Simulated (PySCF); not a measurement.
```xyz
12

Ga   -1.9244    0.9898   -0.9581
P     0.0137   -0.0242    0.0281
Ga    0.5379    1.3456   -1.8706
P     2.1046    1.6144   -3.5022
Ga    3.0710   -0.0957   -2.3011
P     3.9509   -1.6827   -0.9624
Ga    2.0762   -1.4484    0.3492
P     1.1653   -1.9648    2.3788
Ga   -0.7695   -0.7538    2.3177
P    -2.7444   -0.3452    3.4225
Ga   -3.4362    0.7116    1.5546
P    -4.0450    1.6534   -0.4564
```

Geometry: GFN1-xTB.

Level of theory: PBE0/pcSseg-1, SCF density, gas phase, non-relativistic in PySCF.

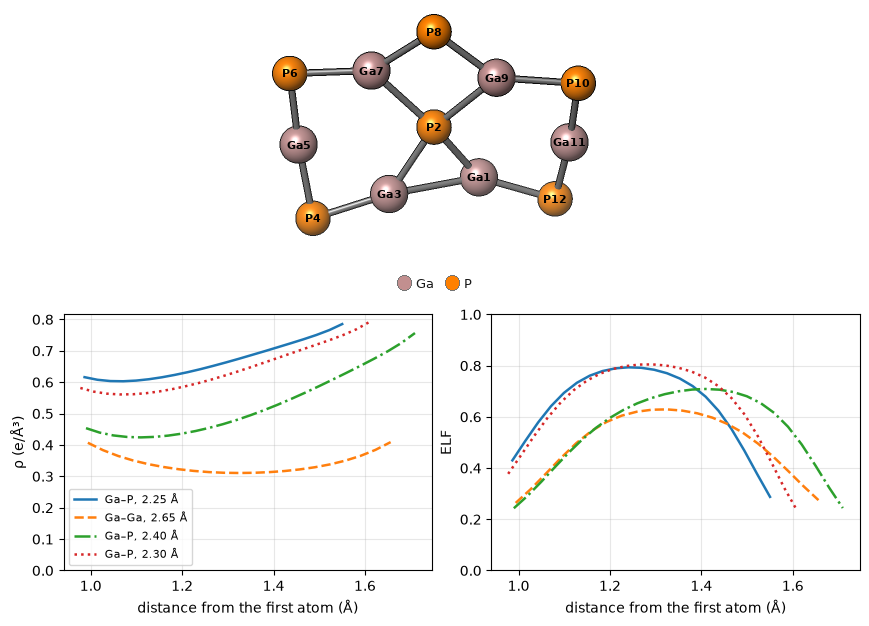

Ga6P6. Electron density and electron localisation function along straight lines between neighbouring atoms. The curves leave out the atomic cores. The structure is drawn too.

**Compare the contacts.**

Ga–P (2.25 Å): ρ is about 0.61 e/Å³ halfway; the ELF peaks at about 0.80 in the valence shell of P, 1.0 Å from its nucleus, and is about 0.75 at the midpoint.
Ga–Ga (2.65 Å): ρ at the midpoint is about 0.31 e/Å³; the ELF peaks at about 0.65 between the atoms.
Ga–P (2.40 Å): the density is about 0.44 e/Å³ at the midpoint; the ELF peaks at about 0.70 in the valence shell of P, 1.0 Å from its nucleus, and is about 0.60 at the midpoint.
Ga–P (2.30 Å): ρ at the midpoint is about 0.57 e/Å³; the ELF peaks at about 0.80 in the valence shell of P, 1.0 Å from its nucleus, and is about 0.75 at the midpoint.

Time and hardware: the PBE0/pcSseg-1 NMR shielding run behind this (12 atoms in its input) took 9.5 min of wall time on one thread of Arm Neoverse V2, with a peak memory of 3.9 GiB. The host was shared with other jobs.
